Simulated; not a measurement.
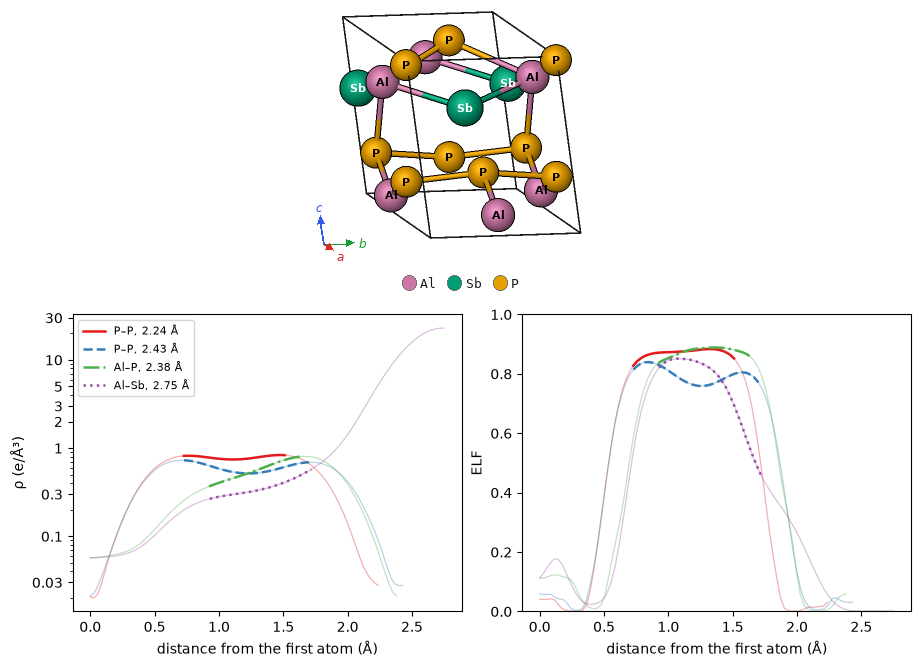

The picture shows: Al2SbP3. Valence pseudo-density and electron localisation function along straight lines between neighbouring atoms. Thin, pale parts lie inside the atomic spheres. The structure is drawn too.

Space group Cm; a cell that goes back to a database of computed crystals (as listed there, or changed since), not necessarily the ambient phase; started from the Ca2ZnGa3-8 prototype, which need not be the ambient phase.

The calculation used DFT, r2SCAN+rVV10, plane waves, PAW.

In a PAW calculation such maps are meaningful between the atoms, not at the nuclei.

### What can be read from the curves?

P–P (2.24 Å): ρ at the midpoint is about 0.74 e/Å³; the ELF peaks at about 0.90 between the atoms.
P–P (2.43 Å): ρ is about 0.52 e/Å³ halfway; the ELF peaks at about 0.85 between the atoms.
Al–P (2.38 Å): ρ at the midpoint is about 0.5 e/Å³; the ELF peaks at about 0.90 between the atoms.
Al–Sb (2.75 Å): ρ is about 0.35 e/Å³ halfway; the ELF peaks at about 0.85 between the atoms.

The r2SCAN+rVV10 single point behind this (6 atoms in its input) took 20 s of wall time on 2 threads of AMD EPYC 9R45 (Zen 5), with a peak memory of 1 GiB. Launch command: `dft run input.yaml --threads 2 --pin off --max-ram 2211MiB --backend cpu --events-out ev --progress --plain --runs-dir out`. The host was shared, and the program was a development build.
